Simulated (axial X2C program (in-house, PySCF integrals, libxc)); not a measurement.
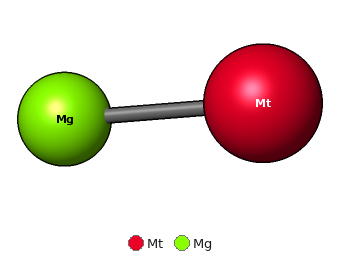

**Figure 1.** The molecule at the reference distance of 2.670 Å.

# Relativistic diatomic calculation for MtMg

MtMg, single determinant with M_S = 3/2 and |Λ| = 0. Computed at this level: TPSS, spin-free X2C-1e, Mt dyall-cv3z, Mg dyall-cv3z (cores contracted) (axial X2C program (in-house, PySCF integrals, libxc)).

**Input file**
```
{"zs": [109, 12], "q": 0, "bas": ["dyall-cv3z", "dyall-cv3z"], "levels": ["PBE0", "HF", "TPSS"], "cc": true, "r0": 2.68, "thr": -2.0, "nmax": 90, "npts": 10, "nst": 2, "ntry": 6}
```

The line is the task of a batch: nuclear charges, charge, bases, the levels to run, a first guess of the distance and further settings. This report covers TPSS without spin-orbit coupling. The log is that of the reference distance 2.67 Å.

The run was one of a batch that the task file lists, launched with:
```bash
python <driver script> task.json out
```

**The program's output**
```
spin-free X2C-1e  TPSS
basis functions 305  fitting functions 1249  grid points 5084
iter        total energy     max residual
   1     -43886.499766315     4.14e-01
   2     -43886.499089347     1.04e-02
   3     -43886.457327671     2.94e-02
   4     -43886.499265962     1.00e-02
   5     -43886.503285837     2.44e-03
   6     -43886.503382249     7.65e-04
   7     -43886.503402779     2.52e-04
   8     -43886.503405848     1.85e-04
   9     -43886.503407703     5.78e-05
  10     -43886.503407803     1.24e-05
  11     -43886.503407810     2.31e-06
  12     -43886.503407811     5.03e-07
converged
one-electron -59639.60656667  Coulomb 16187.44176204  exact exchange 0.00000000  xc functional -693.57597842  nuclear repulsion 259.23737524
```

**The points of the curve**

| R (Å) | E (hartree) | dipole (D; origin at the first atom, positive when the second is positive) | highest filled (eV) | lowest empty (eV) |
| --- | --- | --- | --- | --- |
| 2.430 | −43886.503430 | 1.13 | −4.36 | −4.29 |
| 2.510 | −43886.505037 | 1.29 | −4.43 | −4.25 |
| 2.590 | −43886.504845 | 1.44 | −4.49 | −4.21 |
| 2.670 | −43886.503408 | 1.57 | −4.55 | −4.19 |
| 2.763 | −43886.500679 | 1.68 | −4.61 | −4.18 |

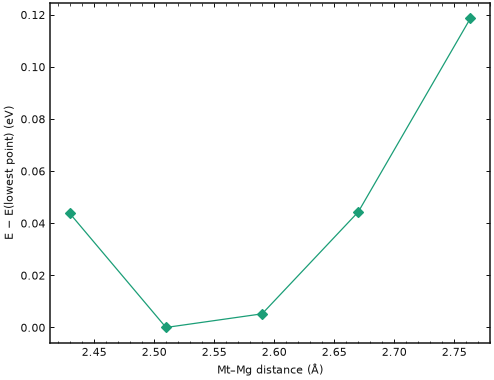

**Figure 2.** Energy at 5 bond lengths, for one set of occupations held fixed; the line joins the points. A polynomial of degree 3 through 5 points gives rₑ = 2.539 Å, ωₑ = 286.1 cm⁻¹ and Bₑ = 0.1184 cm⁻¹. The minimum lies 1.15 eV below Mt + Mg, each computed as one determinant at the same level.

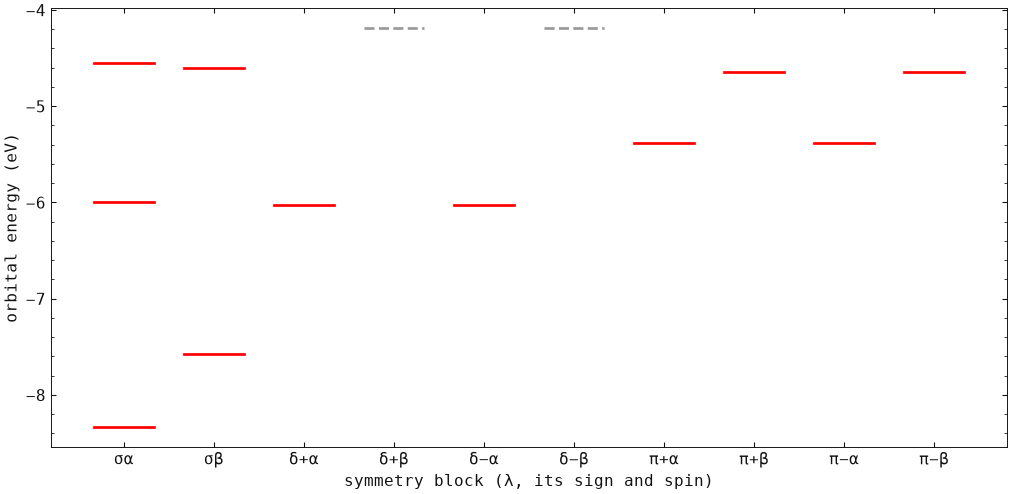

**Figure 3.** Orbital energies near the frontier at 2.67 Å, filled (solid) and empty (dashed); a label such as π−α means λ = −1 and α spin. The highest filled orbital (σα; 42 % Mg s, 22 % Mg p) lies at −4.55 eV, the lowest empty one (δ−β; 100 % Mt d) at −4.19 eV.

**Results in brief**

```
                    quantity                                                                 value
                     outcome                                                             converged
              bond length rₑ                                                               2.539 Å
                          ωₑ                                                            286.1 cm⁻¹
       energy at the minimum                                                  −43886.50514 hartree
   depth below the fragments                                                               1.15 eV
largest ⟨S²⟩ along the curve                                                                  3.77
                    hardware  1 thread of Arm Neoverse V1, 24 GiB of memory available, shared host
                   wall time                                                                 7.1 s
```

**Notes**

To bear in mind: 5 of the 10 points asked for were kept.
